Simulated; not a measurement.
## AlH₃Cl₂O: molecular dynamics (part 1 of 3)

- system: AlH₃Cl₂O
- method: RHF/6-31G*

It belongs to a series of runs on one base structure; here: dynamics from the highest image of the converged band. Figures and captions count atoms from 1; the log counts them from 0 in places.

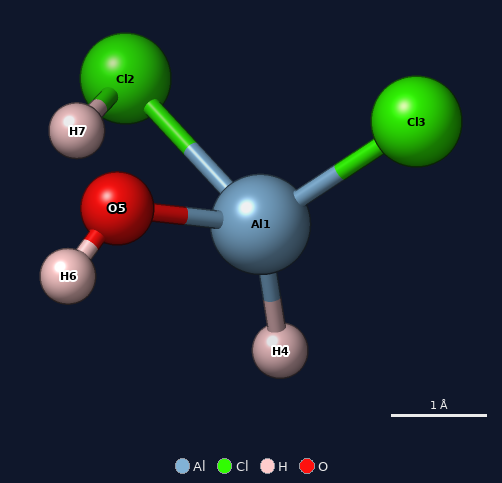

**Figure 1.** The structure as given in the input (ball-and-stick view, seen at a tilt; atoms are numbered from 1 in the order of the input). Sticks mark near contacts.

**Input**
```yaml
crystal:
  periodic: [false, false, false]
  atoms:
    - { symbol: Al, position_ang: [0.103224, -0.366578, -0.127882] }
    - { symbol: Cl, position_ang: [0.170552, 0.053743, 2.311642] }
    - { symbol: Cl, position_ang: [1.844186, 0.438048, -0.995141] }
    - { symbol: H, position_ang: [-1.314534, 0.005028, -0.673803] }
    - { symbol: O, position_ang: [0.305564, -1.978784, 0.614728] }
    - { symbol: H, position_ang: [-0.221302, -2.744657, 0.426538] }
    - { symbol: H, position_ang: [0.247411, -1.2888, 1.834818] }
basis:
  gaussian: { orbitals: "6-31G*" }
hamiltonian:
  xc: hf
md:
  timestep: 0.5
  n_steps: 200
  ensemble: nve
  temperature: 300.0
  initial_velocities: maxwell_boltzmann
  seed: 10920
```

Command:
```bash
dft run input.yaml --threads 1 --pin off --max-ram 2048MiB --backend cpu --events-out ev --progress --plain --runs-dir out
```

**Output**
```
Engine: dft, aarch64-unknown-linux-gnu
Functional definition: HF
  exchange = exact_x
  correlation = 0
785 factors; integrals over basis functions are off by at most 5.3e-4 eV
mean field evaluation 1: about -33674.1262 eV, gradient 3.2e1 eV
mean field evaluation 2: about -33674.1682 eV, gradient 3.2e1 eV
mean field evaluation 4: about -33676.3600 eV, gradient 2.6e0 eV
mean field evaluation 8: about -33676.3834 eV, gradient 8.0e-5 eV
mean field -33676.38344441 eV, -1237.5842649094 hartree, gradient 1.8e-5 eV, S^2 0.000000; 0 other end points of the search recorded, 0 dependent functions left out
the calculation of the forces begins
reference -33676.38344441 eV, -1237.5842649094 hartree; 29, 29 occupied and 49, 49 virtual orbitals, 785 factors
md step     0: t =     0.00 fs  T =   300.0 K  F+E_penalty+E_count = -33676.38344441 eV  E_kin = 0.193890 eV  conserved = -33676.18955441 eV  (32 SCF iters)
these checks for a lower state are left out or cut short: starts, cluster_reference, orbital_swaps, neighbouring_geometries, increment
785 factors; integrals over basis functions are off by at most 5.3e-4 eV
mean field evaluation 16: about -33676.3764 eV, gradient 1.1e-3 eV
mean field -33676.37637658 eV, -1237.5840051716 hartree, gradient 1.4e-5 eV, S^2 0.000000; 0 other end points of the search recorded, 0 dependent functions left out
the calculation of the forces begins
reference -33676.37637658 eV, -1237.5840051716 hartree; 29, 29 occupied and 49, 49 virtual orbitals, 785 factors
md step     1: t =     0.50 fs  T =   289.6 K  F+E_penalty+E_count = -33676.37637658 eV  E_kin = 0.187161 eV  conserved = -33676.18921518 eV  (32 SCF iters)
[... from here on the SCF iterations and repeated set-up lines of each step are left out, up to the last step ...]
md step     2: t =     1.00 fs  T =   264.3 K  F+E_penalty+E_count = -33676.35944653 eV  E_kin = 0.170795 eV  conserved = -33676.18865195 eV  (33 SCF iters)
md step     3: t =     1.50 fs  T =   236.7 K  F+E_penalty+E_count = -33676.34113930 eV  E_kin = 0.152988 eV  conserved = -33676.18815118 eV  (26 SCF iters)
md step     4: t =     2.00 fs  T =   218.7 K  F+E_penalty+E_count = -33676.32922403 eV  E_kin = 0.141329 eV  conserved = -33676.18789467 eV  (25 SCF iters)
md step     5: t =     2.50 fs  T =   216.3 K  F+E_penalty+E_count = -33676.32773835 eV  E_kin = 0.139783 eV  conserved = -33676.18795498 eV  (26 SCF iters)
md step     6: t =     3.00 fs  T =   228.1 K  F+E_penalty+E_count = -33676.33573706 eV  E_kin = 0.147426 eV  conserved = -33676.18831125 eV  (26 SCF iters)
md step     7: t =     3.50 fs  T =   245.7 K  F+E_penalty+E_count = -33676.34765277 eV  E_kin = 0.158809 eV  conserved = -33676.18884410 eV  (33 SCF iters)
md step     8: t =     4.00 fs  T =   256.8 K  F+E_penalty+E_count = -33676.35532227 eV  E_kin = 0.166001 eV  conserved = -33676.18932161 eV  (32 SCF iters)
md step     9: t =     4.50 fs  T =   251.1 K  F+E_penalty+E_count = -33676.35173973 eV  E_kin = 0.162297 eV  conserved = -33676.18944238 eV  (33 SCF iters)
md step    10: t =     5.00 fs  T =   226.9 K  F+E_penalty+E_count = -33676.33563772 eV  E_kin = 0.146621 eV  conserved = -33676.18901639 eV  (32 SCF iters)
md step    11: t =     5.50 fs  T =   194.7 K  F+E_penalty+E_count = -33676.31404436 eV  E_kin = 0.125819 eV  conserved = -33676.18822507 eV  (32 SCF iters)
md step    12: t =     6.00 fs  T =   172.6 K  F+E_penalty+E_count = -33676.29917373 eV  E_kin = 0.111533 eV  conserved = -33676.18764113 eV  (25 SCF iters)
md step    13: t =     6.50 fs  T =   173.4 K  F+E_penalty+E_count = -33676.29983434 eV  E_kin = 0.112080 eV  conserved = -33676.18775478 eV  (25 SCF iters)
md step    14: t =     7.00 fs  T =   194.8 K  F+E_penalty+E_count = -33676.31433633 eV  E_kin = 0.125890 eV  conserved = -33676.18844642 eV  (27 SCF iters)
md step    15: t =     7.50 fs  T =   221.4 K  F+E_penalty+E_count = -33676.33221298 eV  E_kin = 0.143094 eV  conserved = -33676.18911866 eV  (32 SCF iters)
md step    16: t =     8.00 fs  T =   237.7 K  F+E_penalty+E_count = -33676.34293522 eV  E_kin = 0.153635 eV  conserved = -33676.18929974 eV  (34 SCF iters)
md step    17: t =     8.50 fs  T =   238.6 K  F+E_penalty+E_count = -33676.34315760 eV  E_kin = 0.154204 eV  conserved = -33676.18895324 eV  (34 SCF iters)
md step    18: t =     9.00 fs  T =   231.1 K  F+E_penalty+E_count = -33676.33769358 eV  E_kin = 0.149365 eV  conserved = -33676.18832850 eV  (33 SCF iters)
md step    19: t =     9.50 fs  T =   229.4 K  F+E_penalty+E_count = -33676.33596869 eV  E_kin = 0.148262 eV  conserved = -33676.18770685 eV  (34 SCF iters)
md step    20: t =    10.00 fs  T =   248.2 K  F+E_penalty+E_count = -33676.34765852 eV  E_kin = 0.160382 eV  conserved = -33676.18727650 eV  (33 SCF iters)
md step    21: t =    10.50 fs  T =   297.8 K  F+E_penalty+E_count = -33676.37960281 eV  E_kin = 0.192476 eV  conserved = -33676.18712730 eV  (33 SCF iters)
md step    22: t =    11.00 fs  T =   382.2 K  F+E_penalty+E_count = -33676.43430743 eV  E_kin = 0.247025 eV  conserved = -33676.18728234 eV  (32 SCF iters)
md step    23: t =    11.50 fs  T =   498.1 K  F+E_penalty+E_count = -33676.50965194 eV  E_kin = 0.321923 eV  conserved = -33676.18772917 eV  (32 SCF iters)
md step    24: t =    12.00 fs  T =   635.8 K  F+E_penalty+E_count = -33676.59935576 eV  E_kin = 0.410902 eV  conserved = -33676.18845335 eV  (32 SCF iters)
md step    25: t =    12.50 fs  T =   780.1 K  F+E_penalty+E_count = -33676.69364927 eV  E_kin = 0.504147 eV  conserved = -33676.18950272 eV  (32 SCF iters)
md step    26: t =    13.00 fs  T =   909.9 K  F+E_penalty+E_count = -33676.77914464 eV  E_kin = 0.588091 eV  conserved = -33676.19105329 eV  (32 SCF iters)
md step    27: t =    13.50 fs  T =   996.3 K  F+E_penalty+E_count = -33676.83709757 eV  E_kin = 0.643878 eV  conserved = -33676.19321930 eV  (32 SCF iters)
md step    28: t =    14.00 fs  T =  1002.9 K  F+E_penalty+E_count = -33676.84334537 eV  E_kin = 0.648186 eV  conserved = -33676.19515949 eV  (31 SCF iters)
md step    29: t =    14.50 fs  T =   910.4 K  F+E_penalty+E_count = -33676.78251616 eV  E_kin = 0.588410 eV  conserved = -33676.19410614 eV  (32 SCF iters)
md step    30: t =    15.00 fs  T =   770.1 K  F+E_penalty+E_count = -33676.68573357 eV  E_kin = 0.497714 eV  conserved = -33676.18801976 eV  (32 SCF iters)
md step    31: t =    15.50 fs  T =   721.6 K  F+E_penalty+E_count = -33676.64877499 eV  E_kin = 0.466339 eV  conserved = -33676.18243630 eV  (31 SCF iters)
md step    32: t =    16.00 fs  T =   871.1 K  F+E_penalty+E_count = -33676.74898767 eV  E_kin = 0.563001 eV  conserved = -33676.18598674 eV  (31 SCF iters)
md step    33: t =    16.50 fs  T =  1145.1 K  F+E_penalty+E_count = -33676.93489280 eV  E_kin = 0.740075 eV  conserved = -33676.19481758 eV  (32 SCF iters)
md step    34: t =    17.00 fs  T =  1358.5 K  F+E_penalty+E_count = -33677.07716803 eV  E_kin = 0.878018 eV  conserved = -33676.19914955 eV  (31 SCF iters)
md step    35: t =    17.50 fs  T =  1399.5 K  F+E_penalty+E_count = -33677.10195953 eV  E_kin = 0.904469 eV  conserved = -33676.19749063 eV  (32 SCF iters)
md step    36: t =    18.00 fs  T =  1282.6 K  F+E_penalty+E_count = -33677.02247694 eV  E_kin = 0.828943 eV  conserved = -33676.19353385 eV  (32 SCF iters)
md step    37: t =    18.50 fs  T =  1086.0 K  F+E_penalty+E_count = -33676.89188647 eV  E_kin = 0.701881 eV  conserved = -33676.19000530 eV  (32 SCF iters)
md step    38: t =    19.00 fs  T =   888.3 K  F+E_penalty+E_count = -33676.76183247 eV  E_kin = 0.574105 eV  conserved = -33676.18772753 eV  (32 SCF iters)
md step    39: t =    19.50 fs  T =   743.8 K  F+E_penalty+E_count = -33676.66728237 eV  E_kin = 0.480687 eV  conserved = -33676.18659540 eV  (32 SCF iters)
md step    40: t =    20.00 fs  T =   680.9 K  F+E_penalty+E_count = -33676.62632861 eV  E_kin = 0.440063 eV  conserved = -33676.18626515 eV  (32 SCF iters)
md step    41: t =    20.50 fs  T =   709.0 K  F+E_penalty+E_count = -33676.64467333 eV  E_kin = 0.458255 eV  conserved = -33676.18641783 eV  (34 SCF iters)
md step    42: t =    21.00 fs  T =   825.3 K  F+E_penalty+E_count = -33676.72027755 eV  E_kin = 0.533392 eV  conserved = -33676.18688552 eV  (33 SCF iters)
md step    43: t =    21.50 fs  T =  1018.1 K  F+E_penalty+E_count = -33676.84583362 eV  E_kin = 0.658003 eV  conserved = -33676.18783014 eV  (32 SCF iters)
md step    44: t =    22.00 fs  T =  1263.3 K  F+E_penalty+E_count = -33677.00636067 eV  E_kin = 0.816460 eV  conserved = -33676.18990020 eV  (31 SCF iters)
md step    45: t =    22.50 fs  T =  1510.6 K  F+E_penalty+E_count = -33677.17023490 eV  E_kin = 0.976310 eV  conserved = -33676.19392493 eV  (31 SCF iters)
md step    46: t =    23.00 fs  T =  1671.4 K  F+E_penalty+E_count = -33677.27965324 eV  E_kin = 1.080196 eV  conserved = -33676.19945720 eV  (32 SCF iters)
md step    47: t =    23.50 fs  T =  1641.2 K  F+E_penalty+E_count = -33677.26299546 eV  E_kin = 1.060683 eV  conserved = -33676.20231215 eV  (32 SCF iters)
md step    48: t =    24.00 fs  T =  1400.1 K  F+E_penalty+E_count = -33677.10035059 eV  E_kin = 0.904886 eV  conserved = -33676.19546448 eV  (31 SCF iters)
md step    49: t =    24.50 fs  T =  1130.9 K  F+E_penalty+E_count = -33676.91255947 eV  E_kin = 0.730898 eV  conserved = -33676.18166146 eV  (32 SCF iters)
md step    50: t =    25.00 fs  T =  1113.0 K  F+E_penalty+E_count = -33676.89913253 eV  E_kin = 0.719322 eV  conserved = -33676.17981081 eV  (31 SCF iters)
md step    51: t =    25.50 fs  T =  1381.5 K  F+E_penalty+E_count = -33677.08560980 eV  E_kin = 0.892874 eV  conserved = -33676.19273626 eV  (31 SCF iters)
md step    52: t =    26.00 fs  T =  1680.5 K  F+E_penalty+E_count = -33677.28772729 eV  E_kin = 1.086101 eV  conserved = -33676.20162627 eV  (32 SCF iters)
md step    53: t =    26.50 fs  T =  1790.6 K  F+E_penalty+E_count = -33677.35767828 eV  E_kin = 1.157279 eV  conserved = -33676.20039945 eV  (31 SCF iters)
md step    54: t =    27.00 fs  T =  1694.6 K  F+E_penalty+E_count = -33677.29040812 eV  E_kin = 1.095245 eV  conserved = -33676.19516361 eV  (31 SCF iters)
md step    55: t =    27.50 fs  T =  1487.1 K  F+E_penalty+E_count = -33677.15172342 eV  E_kin = 0.961128 eV  conserved = -33676.19059563 eV  (32 SCF iters)
md step    56: t =    28.00 fs  T =  1267.8 K  F+E_penalty+E_count = -33677.00715245 eV  E_kin = 0.819371 eV  conserved = -33676.18778174 eV  (33 SCF iters)
md step    57: t =    28.50 fs  T =  1104.2 K  F+E_penalty+E_count = -33676.89996549 eV  E_kin = 0.713666 eV  conserved = -33676.18629944 eV  (33 SCF iters)
md step    58: t =    29.00 fs  T =  1034.5 K  F+E_penalty+E_count = -33676.85419011 eV  E_kin = 0.668615 eV  conserved = -33676.18557494 eV  (32 SCF iters)
md step    59: t =    29.50 fs  T =  1077.6 K  F+E_penalty+E_count = -33676.88184204 eV  E_kin = 0.696448 eV  conserved = -33676.18539389 eV  (33 SCF iters)
md step    60: t =    30.00 fs  T =  1237.1 K  F+E_penalty+E_count = -33676.98559627 eV  E_kin = 0.799542 eV  conserved = -33676.18605440 eV  (32 SCF iters)
md step    61: t =    30.50 fs  T =  1494.6 K  F+E_penalty+E_count = -33677.15427716 eV  E_kin = 0.965989 eV  conserved = -33676.18828770 eV  (33 SCF iters)
md step    62: t =    31.00 fs  T =  1794.6 K  F+E_penalty+E_count = -33677.35270518 eV  E_kin = 1.159850 eV  conserved = -33676.19285527 eV  (32 SCF iters)
md step    63: t =    31.50 fs  T =  2032.2 K  F+E_penalty+E_count = -33677.51290215 eV  E_kin = 1.313387 eV  conserved = -33676.19951478 eV  (34 SCF iters)
md step    64: t =    32.00 fs  T =  2071.8 K  F+E_penalty+E_count = -33677.54374618 eV  E_kin = 1.338996 eV  conserved = -33676.20475066 eV  (32 SCF iters)
md step    65: t =    32.50 fs  T =  1842.1 K  F+E_penalty+E_count = -33677.39091369 eV  E_kin = 1.190571 eV  conserved = -33676.20034241 eV  (32 SCF iters)
md step    66: t =    33.00 fs  T =  1495.3 K  F+E_penalty+E_count = -33677.15024049 eV  E_kin = 0.966409 eV  conserved = -33676.18383158 eV  (32 SCF iters)
md step    67: t =    33.50 fs  T =  1383.5 K  F+E_penalty+E_count = -33677.06988596 eV  E_kin = 0.894136 eV  conserved = -33676.17574977 eV  (33 SCF iters)
md step    68: t =    34.00 fs  T =  1659.1 K  F+E_penalty+E_count = -33677.26168946 eV  E_kin = 1.072269 eV  conserved = -33676.18942087 eV  (31 SCF iters)
md step    69: t =    34.50 fs  T =  2059.7 K  F+E_penalty+E_count = -33677.53417783 eV  E_kin = 1.331155 eV  conserved = -33676.20302295 eV  (32 SCF iters)
md step    70: t =    35.00 fs  T =  2269.9 K  F+E_penalty+E_count = -33677.67062274 eV  E_kin = 1.467064 eV  conserved = -33676.20355836 eV  (31 SCF iters)
md step    71: t =    35.50 fs  T =  2218.5 K  F+E_penalty+E_count = -33677.63143947 eV  E_kin = 1.433840 eV  conserved = -33676.19759925 eV  (32 SCF iters)
md step    72: t =    36.00 fs  T =  2003.9 K  F+E_penalty+E_count = -33677.48691413 eV  E_kin = 1.295109 eV  conserved = -33676.19180530 eV  (32 SCF iters)
md step    73: t =    36.50 fs  T =  1749.4 K  F+E_penalty+E_count = -33677.31869662 eV  E_kin = 1.130669 eV  conserved = -33676.18802754 eV  (32 SCF iters)
md step    74: t =    37.00 fs  T =  1544.5 K  F+E_penalty+E_count = -33677.18418377 eV  E_kin = 0.998212 eV  conserved = -33676.18597224 eV  (33 SCF iters)
md step    75: t =    37.50 fs  T =  1440.6 K  F+E_penalty+E_count = -33677.11610474 eV  E_kin = 0.931030 eV  conserved = -33676.18507519 eV  (33 SCF iters)
md step    76: t =    38.00 fs  T =  1460.6 K  F+E_penalty+E_count = -33677.12908952 eV  E_kin = 0.944012 eV  conserved = -33676.18507754 eV  (27 SCF iters)
md step    77: t =    38.50 fs  T =  1604.4 K  F+E_penalty+E_count = -33677.22299962 eV  E_kin = 1.036910 eV  conserved = -33676.18608980 eV  (33 SCF iters)
md step    78: t =    39.00 fs  T =  1845.6 K  F+E_penalty+E_count = -33677.38131876 eV  E_kin = 1.192783 eV  conserved = -33676.18853538 eV  (32 SCF iters)
md step    79: t =    39.50 fs  T =  2123.8 K  F+E_penalty+E_count = -33677.56555423 eV  E_kin = 1.372585 eV  conserved = -33676.19296955 eV  (32 SCF iters)
md step    80: t =    40.00 fs  T =  2336.5 K  F+E_penalty+E_count = -33677.70935968 eV  E_kin = 1.510054 eV  conserved = -33676.19930528 eV  (32 SCF iters)
md step    81: t =    40.50 fs  T =  2353.7 K  F+E_penalty+E_count = -33677.72577840 eV  E_kin = 1.521189 eV  conserved = -33676.20458931 eV  (32 SCF iters)
md step    82: t =    41.00 fs  T =  2102.0 K  F+E_penalty+E_count = -33677.55945599 eV  E_kin = 1.358500 eV  conserved = -33676.20095648 eV  (31 SCF iters)
md step    83: t =    41.50 fs  T =  1720.7 K  F+E_penalty+E_count = -33677.29686277 eV  E_kin = 1.112115 eV  conserved = -33676.18474812 eV  (32 SCF iters)
md step    84: t =    42.00 fs  T =  1562.5 K  F+E_penalty+E_count = -33677.18518531 eV  E_kin = 1.009844 eV  conserved = -33676.17534108 eV  (31 SCF iters)
md step    85: t =    42.50 fs  T =  1804.1 K  F+E_penalty+E_count = -33677.35453186 eV  E_kin = 1.165973 eV  conserved = -33676.18855919 eV  (32 SCF iters)
md step    86: t =    43.00 fs  T =  2191.6 K  F+E_penalty+E_count = -33677.61973599 eV  E_kin = 1.416425 eV  conserved = -33676.20331089 eV  (32 SCF iters)
md step    87: t =    43.50 fs  T =  2388.7 K  F+E_penalty+E_count = -33677.74842634 eV  E_kin = 1.543822 eV  conserved = -33676.20460481 eV  (30 SCF iters)
md step    88: t =    44.00 fs  T =  2305.8 K  F+E_penalty+E_count = -33677.68879269 eV  E_kin = 1.490217 eV  conserved = -33676.19857570 eV  (31 SCF iters)
md step    89: t =    44.50 fs  T =  2040.2 K  F+E_penalty+E_count = -33677.51097995 eV  E_kin = 1.318613 eV  conserved = -33676.19236718 eV  (31 SCF iters)
md step    90: t =    45.00 fs  T =  1724.2 K  F+E_penalty+E_count = -33677.30252183 eV  E_kin = 1.114349 eV  conserved = -33676.18817292 eV  (32 SCF iters)
md step    91: t =    45.50 fs  T =  1456.5 K  F+E_penalty+E_count = -33677.12720276 eV  E_kin = 0.941344 eV  conserved = -33676.18585855 eV  (32 SCF iters)
md step    92: t =    46.00 fs  T =  1294.9 K  F+E_penalty+E_count = -33677.02183396 eV  E_kin = 0.836913 eV  conserved = -33676.18492081 eV  (33 SCF iters)
md step    93: t =    46.50 fs  T =  1263.6 K  F+E_penalty+E_count = -33677.00175434 eV  E_kin = 0.816685 eV  conserved = -33676.18506943 eV  (26 SCF iters)
md step    94: t =    47.00 fs  T =  1358.9 K  F+E_penalty+E_count = -33677.06459052 eV  E_kin = 0.878259 eV  conserved = -33676.18633117 eV  (33 SCF iters)
md step    95: t =    47.50 fs  T =  1548.6 K  F+E_penalty+E_count = -33677.18993310 eV  E_kin = 1.000846 eV  conserved = -33676.18908689 eV  (31 SCF iters)
md step    96: t =    48.00 fs  T =  1764.9 K  F+E_penalty+E_count = -33677.33457505 eV  E_kin = 1.140661 eV  conserved = -33676.19391376 eV  (32 SCF iters)
md step    97: t =    48.50 fs  T =  1897.5 K  F+E_penalty+E_count = -33677.42691216 eV  E_kin = 1.226351 eV  conserved = -33676.20056116 eV  (31 SCF iters)
md step    98: t =    49.00 fs  T =  1814.3 K  F+E_penalty+E_count = -33677.37777830 eV  E_kin = 1.172595 eV  conserved = -33676.20518307 eV  (31 SCF iters)
md step    99: t =    49.50 fs  T =  1465.3 K  F+E_penalty+E_count = -33677.14585489 eV  E_kin = 0.946994 eV  conserved = -33676.19886052 eV  (30 SCF iters)
md step   100: t =    50.00 fs  T =  1046.3 K  F+E_penalty+E_count = -33676.85711786 eV  E_kin = 0.676248 eV  conserved = -33676.18086976 eV  (32 SCF iters)
md step   101: t =    50.50 fs  T =   931.2 K  F+E_penalty+E_count = -33676.77740561 eV  E_kin = 0.601827 eV  conserved = -33676.17557908 eV  (33 SCF iters)
md step   102: t =    51.00 fs  T =  1216.6 K  F+E_penalty+E_count = -33676.97871651 eV  E_kin = 0.786306 eV  conserved = -33676.19241075 eV  (31 SCF iters)
md step   103: t =    51.50 fs  T =  1575.3 K  F+E_penalty+E_count = -33677.22329324 eV  E_kin = 1.018116 eV  conserved = -33676.20517720 eV  (31 SCF iters)
md step   104: t =    52.00 fs  T =  1697.6 K  F+E_penalty+E_count = -33677.30087547 eV  E_kin = 1.097157 eV  conserved = -33676.20371894 eV  (31 SCF iters)
md step   105: t =    52.50 fs  T =  1552.9 K  F+E_penalty+E_count = -33677.20032101 eV  E_kin = 1.003671 eV  conserved = -33676.19665051 eV  (31 SCF iters)
md step   106: t =    53.00 fs  T =  1268.5 K  F+E_penalty+E_count = -33677.01041620 eV  E_kin = 0.819830 eV  conserved = -33676.19058585 eV  (34 SCF iters)
md step   107: t =    53.50 fs  T =   976.9 K  F+E_penalty+E_count = -33676.81840053 eV  E_kin = 0.631340 eV  conserved = -33676.18706067 eV  (32 SCF iters)
```

Timing: the run behind this (7 atoms in its input) needed 5.6 min of wall time on one thread of Arm Neoverse V1, with a peak memory of 0.14 GiB. The host was shared, so the time is rough. The program was a development build.
